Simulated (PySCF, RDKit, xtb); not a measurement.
# SnNH5O: a search for the lowest isomer, part 3 of 4

Given the formula SnNH5O and nothing else, which arrangement of the atoms is the most stable in the gas at 400 K, and what are its properties?

xtb, the unnamed code and PySCF; isolated molecules.

**9. Energies at the top level**

Each finalist gets a single point at CCSD(T)/def2-SVP + MP2/def2-TZVPP - MP2/def2-SVP.

c839a, CCSD(T)/def2-SVP:

calc.py reads:

```python
from pyscf import gto, cc

mol = gto.M(
    atom='''
N   -0.624083  -1.377644  -0.643088
O    2.032977  -0.752712  -1.312837
Sn   0.552442  -0.976676  -2.750625
H   -0.950195  -2.321588  -0.432860
H    0.270453  -1.207215  -0.162700
H   -1.318054  -0.705881  -0.313637
H    0.738261  -2.783093  -2.844392
H    2.563489  -1.556832  -1.227373
''',
    charge=0,
    verbose=3,
    ecp={'Sn': 'def2-svp'},
    basis='def2-svp',
    max_memory=3720,
)

hf = mol.RHF()
hf.conv_tol = 1e-09
hf.max_cycle = 100
hf.kernel()
if not hf.converged:
    hf = hf.newton().run(hf.mo_coeff, hf.mo_occ)

mycc = cc.CCSD(hf, frozen=6)
mycc.kernel()
e_t = mycc.ccsd_t()
e_tot = mycc.e_tot + e_t
print('Final energy', e_tot)
```

The run is started by

```bash
$ OMP_NUM_THREADS=2 python calc.py
```

Output:

```text
converged SCF energy = -345.480253524184
E(CCSD) = -345.9967116500715  E_corr = -0.5164581258874745
CCSD(T) correction = -0.0127898456735636
Final energy -346.0095014957451
```

Wall time 23 s (2 threads of Arm Neoverse V1, shared host); peak memory 0.38 GiB.

**10. c839a at MP2/def2-TZVPP**

job.py reads:

```python
# [NH3+][SnH-][OH]
from pyscf import gto, mp

mol = gto.M(
    atom='''
N   -0.624083  -1.377644  -0.643088
O    2.032977  -0.752712  -1.312837
Sn   0.552442  -0.976676  -2.750625
H   -0.950195  -2.321588  -0.432860
H    0.270453  -1.207215  -0.162700
H   -1.318054  -0.705881  -0.313637
H    0.738261  -2.783093  -2.844392
H    2.563489  -1.556832  -1.227373
''',
    ecp={'Sn': 'def2-svp'},
    verbose=3,
    basis='def2-tzvpp',
    max_memory=3720,
    charge=0,
    spin=0,
)

myscf = mol.RHF()
myscf.conv_tol = 1e-09
myscf.max_cycle = 100
myscf.kernel()
if not myscf.converged:
    myscf = myscf.newton().run(myscf.mo_coeff, myscf.mo_occ)

pt = mp.MP2(myscf, frozen=6).run()
energy = pt.e_tot
print('E(%s) = %.9f' % ('MP2', energy))
```

The run is started by

```bash
$ OMP_NUM_THREADS=2 python job.py
```

Output:

```text
converged SCF energy = -345.656224413517
E(RMP2) = -346.459573423758  E_corr = -0.803349010241538
E(SCS-RMP2) = -346.427970932643  E_corr = -0.771746519126285
E(MP2) = -346.459573424
```

Run time: 18 s. Hardware: 2 threads of Arm Neoverse V1, shared host; peak memory 1.5 GiB.

**11. c467a at CCSD(T)/def2-SVP**

calc.py reads:

```python
from pyscf import gto, cc

mol = gto.M(
    atom=[
    ('N', (-0.196865, -0.768403, -0.589918)),
    ('O', (1.354963, -1.371950, -2.596618)),
    ('Sn', (1.502690, -2.062888, -0.272635)),
    ('H', (-0.198027, 0.118630, -0.085056)),
    ('H', (-1.123379, -1.184283, -0.487513)),
    ('H', (0.507321, -3.491280, -0.751685)),
    ('H', (0.984348, -2.072573, -3.154013)),
    ('H', (0.559141, -0.907086, -2.176579)),
],
    spin=0,
    ecp={'Sn': 'def2-svp'},
    charge=0,
    max_memory=3720,
    basis='def2-svp',
    verbose=3,
)

mf = mol.RHF()
mf.max_cycle = 100
mf.conv_tol = 1e-09
mf.kernel()
if not mf.converged:
    mf = mf.newton().run(mf.mo_coeff, mf.mo_occ)

mycc = cc.CCSD(mf, frozen=6)
mycc.kernel()
e_t = mycc.ccsd_t()
etot = mycc.e_tot + e_t
print(f'total energy: {etot:.8f} hartree')
```

The run is started by

```bash
$ OMP_NUM_THREADS=2 python calc.py
```

Output:

```text
converged SCF energy = -345.460000133898
E(CCSD) = -345.9809241076793  E_corr = -0.5209239737814207
CCSD(T) correction = -0.0135997352347473
total energy: -345.99452384 hartree
```

Run time: 23 s. Hardware: 2 threads of Arm Neoverse V1, shared host; peak memory 0.38 GiB.

**12. Putting it together**

Energies in kcal/mol from c839a; G adds the thermal terms to the CCSD(T)/def2-SVP + MP2/def2-TZVPP - MP2/def2-SVP energy.

| label | SMILES | spin | B3LYP-D3(BJ)/def2-SVP | HF/def2-SVP | MP2/def2-SVP | CCSD(T)/def2-SVP + MP2/def2-TZVPP - MP2/def2-SVP | G | share at equilibrium | T1 |
| --- | --- | --- | --- | --- | --- | --- | --- | --- | --- |
| c839a | [NH3][SnH][OH] ‡ | singlet | 0.0 | 0.0 | 0.0 | 0.0 | 0.0 | 100.0 % | 0.013 |
| c467a | [NH2][SnH][OH2] ‡ | singlet | 8.7 | 12.7 | 9.4 | 10.3 | 10.2 | < 0.1 % | 0.013 |
| c241a | [NH2][SnH2][OH] | singlet | 23.5 | 17.0 | 14.9 | 15.4 | 14.6 | < 0.1 % | 0.012 |

‡ marks the bonded skeleton alone, with all bonds drawn single: no Lewis structure was assigned that passes a check against the bond lengths.

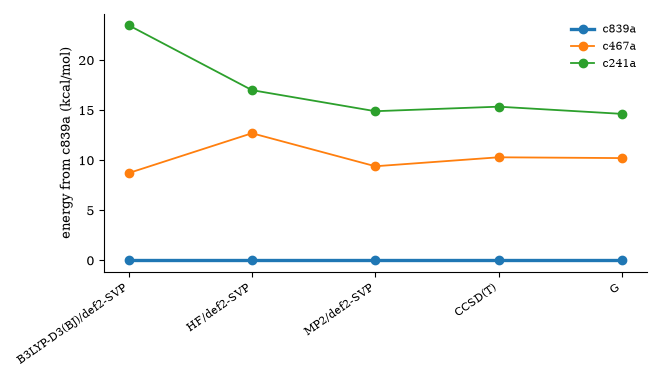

The finalists at each level, measured from c839a.

Lowest found: c839a, `[NH3][SnH][OH]` ‡, a singlet. Bond lengths: N1–Sn3 2.447 Å, O2–Sn3 2.076 Å, N1–H4 1.021 Å, N1–H5 1.030 Å, N1–H6 1.020 Å, Sn3–H7 1.818 Å, O2–H8 0.967 Å. Angles: N1–Sn3–O2 76.4°, N1–Sn3–H7 86.0°, O2–Sn3–H7 94.0°, Sn3–N1–H4 118.9°, Sn3–N1–H5 87.5°, Sn3–N1–H6 119.8°, Sn3–O2–H8 111.3°, H4–N1–H5 109.5°, H4–N1–H6 109.0°, H5–N1–H6 109.3°.

```xyz
8

N    -0.6241   -1.3776   -0.6431
O     2.0330   -0.7527   -1.3128
Sn    0.5524   -0.9767   -2.7506
H    -0.9502   -2.3216   -0.4329
H     0.2705   -1.2072   -0.1627
H    -1.3181   -0.7059   -0.3136
H     0.7383   -2.7831   -2.8444
H     2.5635   -1.5568   -1.2274
```

‡ marks the bonded skeleton alone, with all bonds drawn single: no Lewis structure was assigned that passes a check against the bond lengths.

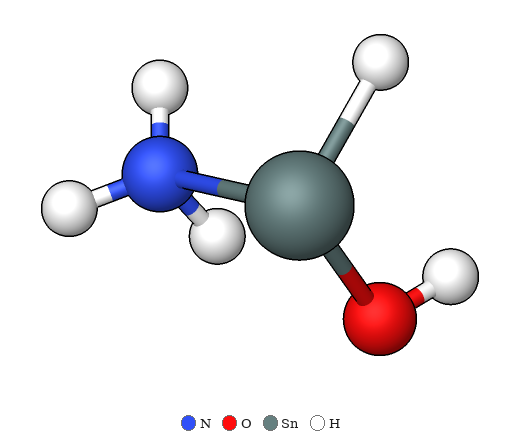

The lowest structure found, seen from a chosen angle (nitrogen blue, oxygen red, tin teal, hydrogen white).

**13. Density, orbitals and dipole (PBE0/def2-TZVPD)**

run.py reads:

```python
# [NH3+][SnH-][OH]
from pyscf import gto, dft

mol = gto.M(
    atom=[
    ('N', (-0.624083, -1.377644, -0.643088)),
    ('O', (2.032977, -0.752712, -1.312837)),
    ('Sn', (0.552442, -0.976676, -2.750625)),
    ('H', (-0.950195, -2.321588, -0.432860)),
    ('H', (0.270453, -1.207215, -0.162700)),
    ('H', (-1.318054, -0.705881, -0.313637)),
    ('H', (0.738261, -2.783093, -2.844392)),
    ('H', (2.563489, -1.556832, -1.227373)),
],
    basis='def2-tzvpd',
    ecp={'Sn': 'def2-svp'},
    max_memory=3720,
    verbose=3,
)

mf = dft.RKS(mol, xc='pbe0')
mf = mf.density_fit(auxbasis='def2-universal-jkfit')
mf.conv_tol = 1e-09
mf.max_cycle = 100
mf.grids.level = 3
mf.kernel()
if not mf.converged:
    mf = mf.newton().run(mf.mo_coeff, mf.mo_occ)

e_final = mf.e_tot
print(f'total energy: {e_final:.8f} hartree')
grad = mf.nuc_grad_method().kernel()
mf.analyze()
```

The run is started by

```bash
$ OMP_NUM_THREADS=2 python run.py
```

Output:

```text
converged SCF energy = -347.231371937766
total energy: -347.23137194 hartree
--------------- DFRKS gradients ---------------
         x                y                z
0 N    -0.0004802312    -0.0002506741    -0.0031561336
1 O     0.0014761489     0.0070640292     0.0057978969
2 Sn    -0.0037644613     0.0037099485    -0.0090666285
3 H    -0.0023621364    -0.0061147088     0.0018879784
4 H     0.0061823822     0.0012680868     0.0017836170
5 H    -0.0044545425     0.0043745145     0.0025408025
6 H     0.0001951895    -0.0042163631    -0.0005651086
7 H     0.0031857122    -0.0058402340     0.0007398041
----------------------------------------------
**** MO energy ****
MO #1   energy= -19.1601894392268  occ= 2
MO #2   energy= -14.4250036360743  occ= 2
MO #3   energy= -5.1132519257244   occ= 2
MO #4   energy= -3.45020722632365  occ= 2
MO #5   energy= -3.44450680956041  occ= 2
MO #6   energy= -3.43967616625803  occ= 2
MO #7   energy= -1.02208382751322  occ= 2
MO #8   energy= -1.01189092362686  occ= 2
MO #9   energy= -1.00993551601255  occ= 2
MO #10  energy= -1.00762330011469  occ= 2
MO #11  energy= -1.00208999900357  occ= 2
MO #12  energy= -0.94432312896334  occ= 2
MO #13  energy= -0.925912215984802 occ= 2
MO #14  energy= -0.538802818194481 occ= 2
MO #15  energy= -0.535327696757005 occ= 2
MO #16  energy= -0.478652646601279 occ= 2
MO #17  energy= -0.418205115340491 occ= 2
MO #18  energy= -0.351008462461596 occ= 2
MO #19  energy= -0.293402496042769 occ= 2
MO #20  energy= -0.290667835604777 occ= 2
MO #21  energy= -0.224207418672865 occ= 2
MO #22  energy= -0.0350798864681607 occ= 0
MO #23  energy= -0.0124570778984143 occ= 0
MO #24  energy= 0.0130416599067204 occ= 0
MO #25  energy= 0.0302076974263954 occ= 0
MO #26  energy= 0.0493156076939346 occ= 0
MO #27  energy= 0.0526202467718477 occ= 0
MO #28  energy= 0.0762183545497299 occ= 0
MO #29  energy= 0.0794284817786113 occ= 0
MO #30  energy= 0.0844307560612948 occ= 0
MO #31  energy= 0.0978112915378577 occ= 0
MO #32  energy= 0.10861024134029   occ= 0
MO #33  energy= 0.114637563816701  occ= 0
MO #34  energy= 0.121634811229935  occ= 0
MO #35  energy= 0.129928711185357  occ= 0
MO #36  energy= 0.137548170840509  occ= 0
MO #37  energy= 0.148686585168132  occ= 0
MO #38  energy= 0.151074517690676  occ= 0
MO #39  energy= 0.155739995934495  occ= 0
MO #40  energy= 0.167090627791444  occ= 0
MO #41  energy= 0.187801370699352  occ= 0
MO #42  energy= 0.197713451350875  occ= 0
MO #43  energy= 0.221244461837335  occ= 0
MO #44  energy= 0.222309898068327  occ= 0
MO #45  energy= 0.242104902742131  occ= 0
MO #46  energy= 0.265286643522829  occ= 0
MO #47  energy= 0.271160370172044  occ= 0
MO #48  energy= 0.280393135725726  occ= 0
MO #49  energy= 0.281990588208826  occ= 0
MO #50  energy= 0.289725366604601  occ= 0
MO #51  energy= 0.311436000272322  occ= 0
MO #52  energy= 0.318128303614447  occ= 0
MO #53  energy= 0.323413603649773  occ= 0
MO #54  energy= 0.327519324331     occ= 0
MO #55  energy= 0.334617554392257  occ= 0
MO #56  energy= 0.34785478461672   occ= 0
MO #57  energy= 0.367014417792783  occ= 0
MO #58  energy= 0.3717003973757    occ= 0
MO #59  energy= 0.379924195036987  occ= 0
MO #60  energy= 0.40495876589446   occ= 0
MO #61  energy= 0.412451254000231  occ= 0
MO #62  energy= 0.41437376398777   occ= 0
MO #63  energy= 0.42803780599377   occ= 0
MO #64  energy= 0.435872556984336  occ= 0
MO #65  energy= 0.450736434670772  occ= 0
MO #66  energy= 0.460152208033095  occ= 0
MO #67  energy= 0.477699406206939  occ= 0
MO #68  energy= 0.505469979681944  occ= 0
MO #69  energy= 0.528742241943156  occ= 0
MO #70  energy= 0.541682917578095  occ= 0
MO #71  energy= 0.561631365968069  occ= 0
MO #72  energy= 0.59855383629236   occ= 0
MO #73  energy= 0.613268570247832  occ= 0
MO #74  energy= 0.652874402809291  occ= 0
MO #75  energy= 0.663727067845143  occ= 0
MO #76  energy= 0.683791251756652  occ= 0
MO #77  energy= 0.708839855363458  occ= 0
MO #78  energy= 0.73643380374336   occ= 0
MO #79  energy= 0.761475028862011  occ= 0
MO #80  energy= 0.766833398459892  occ= 0
MO #81  energy= 0.791134276820731  occ= 0
MO #82  energy= 0.823838396401271  occ= 0
MO #83  energy= 0.85491940937271   occ= 0
MO #84  energy= 0.867952341634804  occ= 0
MO #85  energy= 0.878252557197796  occ= 0
MO #86  energy= 0.89991917294974   occ= 0
MO #87  energy= 0.925254917372655  occ= 0
MO #88  energy= 0.953791329033083  occ= 0
MO #89  energy= 0.971444203935819  occ= 0
MO #90  energy= 0.978166762452621  occ= 0
MO #91  energy= 1.03487022385519   occ= 0
MO #92  energy= 1.04870341258357   occ= 0
MO #93  energy= 1.05834008959837   occ= 0
MO #94  energy= 1.08987334804155   occ= 0
MO #95  energy= 1.10693839945489   occ= 0
MO #96  energy= 1.16271337110642   occ= 0
MO #97  energy= 1.25416477583413   occ= 0
MO #98  energy= 1.28073806042021   occ= 0
MO #99  energy= 1.28329171397916   occ= 0
MO #100 energy= 1.29163001143364   occ= 0
MO #101 energy= 1.31317086089175   occ= 0
MO #102 energy= 1.33571352362589   occ= 0
MO #103 energy= 1.36113422355734   occ= 0
MO #104 energy= 1.37524044568633   occ= 0
MO #105 energy= 1.50567668647149   occ= 0
MO #106 energy= 1.5389645419168    occ= 0
MO #107 energy= 1.62209304871332   occ= 0
MO #108 energy= 1.691873874487     occ= 0
MO #109 energy= 1.74729884597014   occ= 0
MO #110 energy= 1.74950583258368   occ= 0
MO #111 energy= 1.79740861968398   occ= 0
MO #112 energy= 1.84541008565631   occ= 0
MO #113 energy= 1.85341528212085   occ= 0
MO #114 energy= 1.87739347120093   occ= 0
MO #115 energy= 1.90403210203436   occ= 0
MO #116 energy= 2.06863050915807   occ= 0
MO #117 energy= 2.10905912600063   occ= 0
MO #118 energy= 2.14635951977384   occ= 0
MO #119 energy= 2.21639767122063   occ= 0
MO #120 energy= 2.23216838662385   occ= 0
MO #121 energy= 2.24989536989173   occ= 0
MO #122 energy= 2.30359565734567   occ= 0
MO #123 energy= 2.324524019905     occ= 0
MO #124 energy= 2.35250616795845   occ= 0
MO #125 energy= 2.40523621980917   occ= 0
MO #126 energy= 2.42493979499775   occ= 0
MO #127 energy= 2.44192524989803   occ= 0
MO #128 energy= 2.47232682060612   occ= 0
MO #129 energy= 2.49764197731635   occ= 0
MO #130 energy= 2.53256535244129   occ= 0
MO #131 energy= 2.56104026189731   occ= 0
MO #132 energy= 2.59077104694258   occ= 0
MO #133 energy= 2.63090458307677   occ= 0
MO #134 energy= 2.69964415406636   occ= 0
MO #135 energy= 2.76277484405702   occ= 0
MO #136 energy= 2.81669726025353   occ= 0
MO #137 energy= 2.82892068468797   occ= 0
MO #138 energy= 2.85624801588522   occ= 0
MO #139 energy= 2.92404900397048   occ= 0
MO #140 energy= 3.02795866310784   occ= 0
MO #141 energy= 3.10307785775467   occ= 0
MO #142 energy= 3.1155498981221    occ= 0
MO #143 energy= 3.28426255021439   occ= 0
MO #144 energy= 3.29980906406717   occ= 0
MO #145 energy= 3.38488518083892   occ= 0
MO #146 energy= 3.54939657949284   occ= 0
MO #147 energy= 3.93903213460744   occ= 0
MO #148 energy= 4.07771012886376   occ= 0
MO #149 energy= 4.29762384460226   occ= 0
MO #150 energy= 4.33957762661018   occ= 0
MO #151 energy= 4.41538151784068   occ= 0
MO #152 energy= 4.75063159248452   occ= 0
MO #153 energy= 4.78154592231241   occ= 0
MO #154 energy= 4.88219512435141   occ= 0
MO #155 energy= 4.90352239842226   occ= 0
MO #156 energy= 4.91628988572837   occ= 0
MO #157 energy= 5.19466633123999   occ= 0
MO #158 energy= 5.22890571321667   occ= 0
MO #159 energy= 5.27583019154156   occ= 0
MO #160 energy= 5.33218732113896   occ= 0
MO #161 energy= 5.37209613929301   occ= 0
MO #162 energy= 5.40575499411339   occ= 0
MO #163 energy= 5.49463490056597   occ= 0
MO #164 energy= 5.50768786505808   occ= 0
MO #165 energy= 5.83774177837994   occ= 0
MO #166 energy= 6.28090004169137   occ= 0
MO #167 energy= 6.52922477257142   occ= 0
MO #168 energy= 6.56170934846648   occ= 0
MO #169 energy= 6.59500632877537   occ= 0
MO #170 energy= 6.74421953961957   occ= 0
MO #171 energy= 7.11039119732504   occ= 0
MO #172 energy= 32.0424686536683   occ= 0
MO #173 energy= 36.4146859663357   occ= 0
MO #174 energy= 36.9808774435091   occ= 0
MO #175 energy= 37.0545063925118   occ= 0
MO #176 energy= 37.1087200352628   occ= 0
MO #177 energy= 43.8366795682528   occ= 0
MO #178 energy= 113.675071774392   occ= 0

WARN: Weak orthogonality for localized orbitals 2.798133748104216e-09

 ** Mulliken atomic charges  **
charge of    0N =     -0.81398
charge of    1O =     -1.31982
charge of    2Sn =      1.91668
charge of    3H =      0.23969
charge of    4H =      0.23850
charge of    5H =      0.23753
charge of    6H =     -0.79687
charge of    7H =      0.29826
Dipole moment(X, Y, Z, Debye): -2.81631, -1.12673,  2.01262
```

Run time: 53 s. Hardware: 2 threads of Arm Neoverse V1, shared host; peak memory 1.5 GiB.

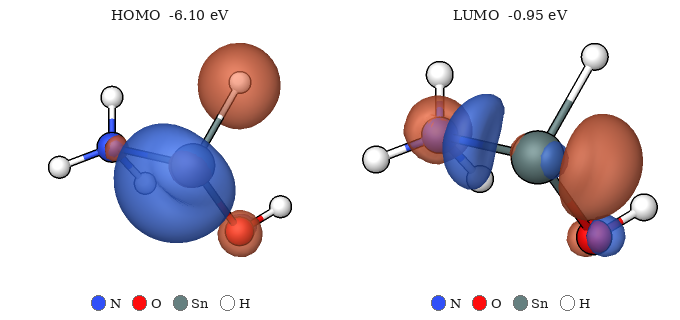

Frontier orbitals of this run, surfaces at ±0.2 Å^-3/2.

**14. Electronic excitations (TD-CAM-B3LYP/def2-SVPD)**

An in-house driver calls PySCF's response routines at TD-CAM-B3LYP/def2-SVPD; it has no typed input.

Output:

```text
coarse grid: 30688 points
cycle   1  E = -345.6924108559  dE = -2.196e+01  |g| = 2.477e+00  |ddm| = 1.328e+01
cycle   2  E = -344.7222763053  dE =  9.701e-01  |g| = 2.794e+00  |ddm| = 3.496e+01
cycle   3  E = -347.0431393690  dE = -2.321e+00  |g| = 5.889e-01  |ddm| = 3.564e+01
cycle   4  E = -347.1241664861  dE = -8.103e-02  |g| = 3.664e-01  |ddm| = 8.864e-01
cycle   5  E = -347.1505384102  dE = -2.637e-02  |g| = 7.619e-02  |ddm| = 4.528e-01
cycle   6  E = -347.1516054844  dE = -1.067e-03  |g| = 4.237e-02  |ddm| = 1.291e-01
cycle   7  E = -347.1519702925  dE = -3.648e-04  |g| = 8.140e-03  |ddm| = 4.109e-02
cycle   8  E = -347.1519951899  dE = -2.490e-05  |g| = 1.209e-03  |ddm| = 1.750e-02
cycle   9  E = -347.1519963844  dE = -1.195e-06  |g| = 3.567e-04  |ddm| = 4.783e-03
final grid: 63104 points
cycle  10  E = -347.1520381572  dE = -1.020e-07  |g| = 2.350e-04  |ddm| = 1.983e-03
cycle  11  E = -347.1520381636  dE = -6.433e-09  |g| = 2.884e-04  |ddm| = 5.906e-04
cycle  12  E = -347.1520381808  dE = -1.719e-08  |g| = 5.100e-05  |ddm| = 2.595e-04
cycle  13  E = -347.1520381820  dE = -1.212e-09  |g| = 2.209e-05  |ddm| = 9.586e-05
cycle  14  E = -347.1520381824  dE = -3.764e-10  |g| = 1.214e-05  |ddm| = 7.286e-05
converged SCF energy = -347.1520381824

Static polarisability (au): isotropic 64.661, principal 61.313 65.386 67.283

Singlet excitations
state   eV       nm        f      main configurations
  1   4.1796    296.6   0.04603   H->L 0.92
  2   5.0980    243.2   0.09204   H->L+1 0.81, H->L+2 0.12
  3   5.6211    220.6   0.12560   H->L+2 0.84, H->L+1 0.11
  4   6.1422    201.9   0.03012   H-1->L 0.48, H-2->L 0.42
  5   6.2922    197.0   0.01920   H-1->L 0.41, H-2->L 0.35, H-2->L+1 0.15
  6   6.6958    185.2   0.03484   H-2->L+1 0.60, H-2->L 0.12
  7   6.7355    184.1   0.28811   H->L+3 0.88
  8   6.9438    178.6   0.10977   H-1->L+1 0.78

Triplet excitations (Tamm-Dancoff, eV): 3.2301 4.1642 5.3140
```

Run time: 7.5 s. Hardware: 2 threads of Arm Neoverse V1, shared host; peak memory 0.44 GiB.

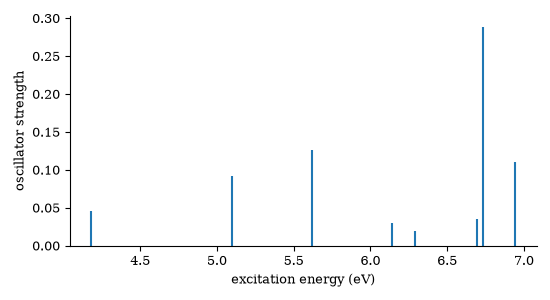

Vertical excitations as sticks.

The roots found:

| excited state | energy (eV) | strength |
| --- | --- | --- |
| 1 | 4.180 | 0.0460 |
| 2 | 5.098 | 0.0920 |
| 3 | 5.621 | 0.1256 |
| 4 | 6.142 | 0.0301 |
| 5 | 6.292 | 0.0192 |
| 6 | 6.696 | 0.0348 |
| 7 | 6.736 | 0.2881 |
| 8 | 6.944 | 0.1098 |

**15. The cation at the same geometry (PBE0/def2-TZVPD)**

mol.xyz reads:

```xyz
8
H5NOSn
N     -0.624083    -1.377644    -0.643088
O      2.032977    -0.752712    -1.312837
Sn     0.552442    -0.976676    -2.750625
H     -0.950195    -2.321588    -0.432860
H      0.270453    -1.207215    -0.162700
H     -1.318054    -0.705881    -0.313637
H      0.738261    -2.783093    -2.844392
H      2.563489    -1.556832    -1.227373
```

calc.py reads:

```python
from pyscf import gto, dft

mol = gto.M(
    atom='mol.xyz',
    spin=1,
    charge=1,
    max_memory=3720,
    verbose=3,
    ecp={'Sn': 'def2-svp'},
    basis='def2-tzvpd',
)

calc0 = dft.UKS(mol, xc='pbe0')
calc0 = calc0.density_fit(auxbasis='def2-universal-jkfit')
calc0.max_cycle = 100
calc0.grids.level = 3
calc0.conv_tol = 1e-09
calc0.kernel()
if not calc0.converged:
    calc0 = calc0.newton().run(calc0.mo_coeff, calc0.mo_occ)
for _ in range(3):
    mo, _, stable, _ = calc0.stability(return_status=True)
    if stable:
        break
    calc0.kernel(calc0.make_rdm1(mo, calc0.mo_occ))

e_tot = calc0.e_tot
print(f'total energy: {e_tot:.8f} hartree')
```

The run is started by

```bash
$ OMP_NUM_THREADS=2 python calc.py
```

Output:

```text
WARN: HOMO -0.684133286866366 >= LUMO -0.68413328686637

converged SCF energy = -346.930160452066  <S^2> = 0.76069149  2S+1 = 2.0106631
<class 'pyscf.df.df_jk.DFUKS'> wavefunction is stable in the internal stability analysis
total energy: -346.93016045 hartree
```

It took 4.3 min on 2 threads of Arm Neoverse V1, shared host; peak memory 0.78 GiB.

(Continued in part 4 of 4.)
